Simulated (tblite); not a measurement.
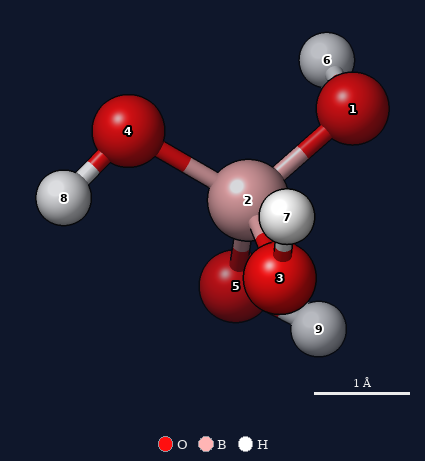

*The starting structure (ball-and-stick view, seen at a tilt; atoms are numbered from 1 in the order of the input).*

Bond lengths as drawn: B–O 1.47 to 1.49 Å and H–O 0.99 to 1.00 Å.

**Run report: BH4O4 (charge −1), geometry relaxation**

System: BH4O4, charge −1.
Method: GFN2-xTB geometry optimisation, gas phase (tblite 0.8.0).

The input
```
{"job": {"xc": "GFN2-xTB", "basis": "xTB", "kind": "relax"}, "charge": -1, "multiplicity": 1}
O      1.311900     0.514500    -0.467000
B     -0.005400     0.004300    -0.011500
O     -0.659100     1.021900     0.829400
O     -0.845200    -0.314900    -1.179600
O      0.206400    -1.222900     0.811400
H      1.701900    -0.207100    -1.013300
H     -0.784400     1.819900     0.236300
H     -1.695600    -0.655800    -0.800700
H      0.783000    -0.953900     1.569800
```

The first line tells a small driver script what to run in tblite; the rest is the geometry in Å.

Run as:
```bash
OMP_NUM_THREADS=1 python <driver script> task.json out
```

What the program printed
```
step      E/eV     max force
  0    -540.32015    1.906
  1    -540.43444    0.424
  2    -540.44040    0.158
  3    -540.44239    0.147
  4    -540.44771    0.174
  5    -540.44860    0.142
  6    -540.44981    0.081
  7    -540.45031    0.078
  8    -540.45178    0.172
  9    -540.45389    0.249
 10    -540.45734    0.264
 11    -540.46150    0.261
 12    -540.46686    0.293
 13    -540.47311    0.332
 14    -540.47880    0.265
 15    -540.48282    0.181
 16    -540.48411    0.152
 17    -540.48505    0.146
 18    -540.48593    0.086
 19    -540.48662    0.057
 20    -540.48765    0.069
 21    -540.48823    0.076
 22    -540.48854    0.052
 23    -540.48869    0.029
 24    -540.48869    0.029
 25    -540.48872    0.022
 26    -540.48876    0.008
 27    -540.48876    0.005
 28    -540.48877    0.004
```

Trajectory as extended XYZ (Å, eV, eV/Å), 12 frames, from step=0 to step=28
```
9
Properties=species:S:1:pos:R:3:forces:R:3 step=0 energy=-540.32015
O     1.3119    0.5145   -0.4670    0.5020  -0.7830  -0.8230
B    -0.0054    0.0043   -0.0115    0.2850  -0.1370   0.2190
O    -0.6591    1.0219    0.8294   -0.2810   1.6440  -0.9220
O    -0.8452   -0.3149   -1.1796   -1.2910  -0.6440   0.4190
O     0.2064   -1.2229    0.8114    0.6510   0.2700   1.0300
H     1.7019   -0.2071   -1.0133   -0.5270   0.9370   0.6660
H    -0.7844    1.8199    0.2363    0.2670  -1.4340   1.1070
H    -1.6956   -0.6558   -0.8007    1.2730   0.4600  -0.5860
H     0.7830   -0.9539    1.5698   -0.8800  -0.3140  -1.1080
9
Properties=species:S:1:pos:R:3:forces:R:3 step=2 energy=-540.44040
O     1.3166    0.5070   -0.4780   -0.0480   0.0620  -0.1070
B     0.0001    0.0019   -0.0068    0.0720  -0.0230   0.0900
O    -0.6617    1.0427    0.8198    0.0610   0.0560   0.0780
O    -0.8590   -0.3243   -1.1751    0.0630  -0.1250   0.0180
O     0.2119   -1.2197    0.8233   -0.1170   0.0070   0.0050
H     1.6948   -0.1958   -1.0058   -0.0710   0.0580   0.0060
H    -0.7802    1.8020    0.2499    0.0700  -0.0570   0.0290
H    -1.6799   -0.6509   -0.8076    0.0870  -0.0180  -0.0210
H     0.7709   -0.9568    1.5551   -0.1170   0.0400  -0.0980
9
Properties=species:S:1:pos:R:3:forces:R:3 step=5 energy=-540.44860
O     1.3083    0.5182   -0.4895   -0.0040  -0.0060   0.0180
B     0.0055    0.0005    0.0017   -0.1020   0.0380  -0.0910
O    -0.6512    1.0463    0.8320    0.0490  -0.0130  -0.0190
O    -0.8453   -0.3397   -1.1726    0.0170  -0.0030   0.0280
O     0.1945   -1.2195    0.8219    0.0150   0.0050   0.0230
H     1.6861   -0.1902   -1.0081   -0.0300   0.0390  -0.0380
H    -0.7699    1.7971    0.2523    0.0540  -0.0020   0.0350
H    -1.6709   -0.6558   -0.8089    0.0410  -0.0450  -0.0100
H     0.7564   -0.9509    1.5461   -0.0400  -0.0130   0.0550
9
Properties=species:S:1:pos:R:3:forces:R:3 step=7 energy=-540.45031
O     1.3052    0.5213   -0.4914   -0.0110  -0.0060   0.0250
B     0.0009    0.0023   -0.0015    0.0470  -0.0230   0.0210
O    -0.6447    1.0462    0.8344   -0.0100  -0.0160  -0.0100
O    -0.8403   -0.3443   -1.1707   -0.0320   0.0300  -0.0640
O     0.1900   -1.2191    0.8225    0.0200   0.0110   0.0000
H     1.6814   -0.1857   -1.0122   -0.0130   0.0210  -0.0550
H    -0.7627    1.7963    0.2555    0.0410   0.0560   0.0170
H    -1.6655   -0.6612   -0.8099   -0.0090  -0.0690   0.0020
H     0.7493   -0.9498    1.5482   -0.0320  -0.0050   0.0640
9
Properties=species:S:1:pos:R:3:forces:R:3 step=10 energy=-540.45734
O     1.2939    0.5278   -0.4904    0.1110  -0.0210  -0.0860
B    -0.0044    0.0029   -0.0103    0.1870  -0.0660   0.1750
O    -0.6256    1.0426    0.8363   -0.1960   0.0840   0.0110
O    -0.8372   -0.3508   -1.1823   -0.0840   0.0240   0.0440
O     0.1830   -1.2150    0.8267    0.0330  -0.0630   0.0090
H     1.6564   -0.1562   -1.0501    0.0110   0.0240  -0.0550
H    -0.7159    1.8126    0.2784    0.0430   0.0460   0.0200
H    -1.6433   -0.7096   -0.8160   -0.0020  -0.0600  -0.0390
H     0.7066   -0.9482    1.5825   -0.1020   0.0320  -0.0800
9
Properties=species:S:1:pos:R:3:forces:R:3 step=12 energy=-540.46686
O     1.2866    0.5359   -0.4950    0.1790  -0.0700  -0.1120
B     0.0019   -0.0011   -0.0090   -0.0370   0.0390   0.0730
O    -0.6149    1.0429    0.8403   -0.2180   0.1190  -0.0300
O    -0.8382   -0.3571   -1.1942   -0.0230  -0.0050   0.2920
O     0.1755   -1.2147    0.8320    0.0680  -0.0820   0.0110
H     1.6227   -0.1137   -1.1097    0.0230   0.0280  -0.0460
H    -0.6459    1.8403    0.3117    0.0520  -0.0710   0.0440
H    -1.6128   -0.7837   -0.8274    0.0780   0.0020  -0.0720
H     0.6387   -0.9428    1.6261   -0.1210   0.0410  -0.1600
9
Properties=species:S:1:pos:R:3:forces:R:3 step=15 energy=-540.48282
O     1.2923    0.5411   -0.5101   -0.0050  -0.1150   0.0230
B     0.0065   -0.0020    0.0018   -0.1470   0.0570  -0.0890
O    -0.6234    1.0517    0.8450    0.0080   0.0030  -0.0600
O    -0.8353   -0.3644   -1.1789    0.0160  -0.0020   0.1160
O     0.1704   -1.2219    0.8351    0.0720   0.0860  -0.0090
H     1.5786   -0.0541   -1.2019   -0.0480   0.0320   0.0350
H    -0.5413    1.8736    0.3606    0.0270  -0.1270   0.0300
H    -1.5644   -0.8896   -0.8482    0.1210   0.0580   0.0190
H     0.5302   -0.9284    1.6714   -0.0440   0.0080  -0.0640
9
Properties=species:S:1:pos:R:3:forces:R:3 step=17 energy=-540.48505
O     1.2925    0.5382   -0.5119   -0.0170  -0.0870  -0.0260
B    -0.0006    0.0010   -0.0003    0.0640  -0.0300   0.0310
O    -0.6246    1.0524    0.8446    0.0050   0.0510  -0.0380
O    -0.8314   -0.3659   -1.1695   -0.1070  -0.0280  -0.0960
O     0.1714   -1.2200    0.8338    0.0480   0.0840   0.0610
H     1.5623   -0.0349   -1.2303   -0.0850   0.0540   0.1010
H    -0.5066    1.8790    0.3765    0.0120  -0.1110   0.0330
H    -1.5442   -0.9209   -0.8526    0.1230   0.0680   0.0380
H     0.4947   -0.9229    1.6845   -0.0420  -0.0010  -0.1020
9
Properties=species:S:1:pos:R:3:forces:R:3 step=20 energy=-540.48765
O     1.2889    0.5345   -0.5085    0.0460   0.0430   0.0160
B     0.0002    0.0005   -0.0012    0.0080   0.0030  -0.0160
O    -0.6237    1.0501    0.8445   -0.0300  -0.0130   0.0020
O    -0.8329   -0.3650   -1.1768    0.0040   0.0260  -0.0010
O     0.1729   -1.2147    0.8320   -0.0100  -0.0680  -0.0070
H     1.5519   -0.0308   -1.2316   -0.0310  -0.0220  -0.0050
H    -0.4972    1.8742    0.3790    0.0140   0.0010  -0.0100
H    -1.5327   -0.9243   -0.8466    0.0050  -0.0100   0.0280
H     0.4863   -0.9185    1.6840   -0.0050   0.0400  -0.0070
9
Properties=species:S:1:pos:R:3:forces:R:3 step=22 energy=-540.48854
O     1.2900    0.5336   -0.5088    0.0340   0.0320  -0.0080
B     0.0003    0.0008   -0.0012    0.0020  -0.0010  -0.0240
O    -0.6263    1.0502    0.8445    0.0100  -0.0030  -0.0250
O    -0.8328   -0.3649   -1.1766   -0.0090   0.0030   0.0130
O     0.1731   -1.2148    0.8312   -0.0100  -0.0440   0.0250
H     1.5322   -0.0153   -1.2523   -0.0250  -0.0010   0.0190
H    -0.4664    1.8758    0.3916   -0.0050   0.0000   0.0080
H    -1.5116   -0.9495   -0.8452    0.0040   0.0030   0.0020
H     0.4550   -0.9100    1.6914   -0.0020   0.0110  -0.0110
9
Properties=species:S:1:pos:R:3:forces:R:3 step=25 energy=-540.48872
O     1.2912    0.5347   -0.5088    0.0060   0.0120   0.0000
B     0.0007    0.0007   -0.0018    0.0050  -0.0040  -0.0090
O    -0.6265    1.0498    0.8439    0.0120  -0.0080  -0.0170
O    -0.8329   -0.3646   -1.1762   -0.0030   0.0020   0.0030
O     0.1728   -1.2163    0.8315   -0.0060  -0.0100   0.0070
H     1.5293   -0.0142   -1.2535   -0.0110  -0.0010   0.0100
H    -0.4636    1.8758    0.3928   -0.0050   0.0040   0.0070
H    -1.5093   -0.9516   -0.8445    0.0010   0.0010   0.0020
H     0.4520   -0.9083    1.6914    0.0000   0.0040  -0.0030
9
Properties=species:S:1:pos:R:3:forces:R:3 step=28 energy=-540.48877
O     1.2915    0.5355   -0.5087    0.0010  -0.0020   0.0000
B     0.0013    0.0004   -0.0024   -0.0030   0.0010  -0.0020
O    -0.6257    1.0491    0.8428    0.0000   0.0000   0.0020
O    -0.8330   -0.3645   -1.1763    0.0020  -0.0020  -0.0010
O     0.1722   -1.2170    0.8319    0.0000   0.0010  -0.0010
H     1.5284   -0.0144   -1.2528    0.0000  -0.0020   0.0000
H    -0.4640    1.8762    0.3934   -0.0020   0.0000   0.0020
H    -1.5092   -0.9515   -0.8441    0.0020   0.0010   0.0020
H     0.4520   -0.9079    1.6911    0.0000   0.0020  -0.0020
```

Key numbers

| quantity | value |
| --- | --- |
| outcome | converged |
| total energy | −540.4888 eV |
| hardware | 1 CPU thread, shared host |
| peak memory | 0.18 GiB |

Timing: the GFN2-xTB geometry optimisation behind this (9 atoms in its input) took 0.05 s of wall time on one thread of Intel Xeon 6975P-C. The machine was shared with other jobs.
